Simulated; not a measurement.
# Atoms in KLaSe₂

KLaSe₂ in the tetragonal space group P4̄m2; a = 4.667 Å and c = 7.676 Å. The picture shows the structure after relaxing cell and atoms with PBEsol.

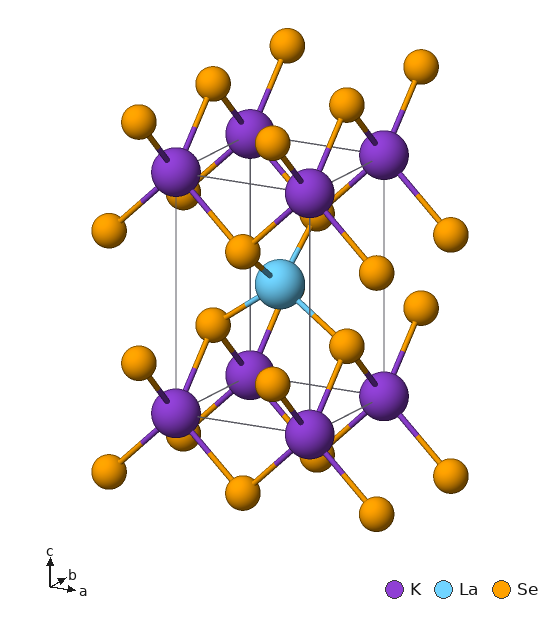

The frame is the conventional cell. Atoms beyond the cell are drawn where they complete the neighbours of those inside.

**How many Se atoms surround each K, and how far away?** Four Se, 3.21 Å away.

**How many Se atoms surround each La, and how are they arranged?** Four Se, at the corners of a regular tetrahedron, 2.85 Å away.

This arrangement was built for the calculation; it isn't taken from a measured crystal.

Cost of the run (cell relaxation, PBEsol, KLaSe2, 4 atoms, k-mesh 6×6×4, cutoff 420 eV): 5.1 s of wall time on 2 threads of AMD EPYC 9R45 (Zen 5), shared host.
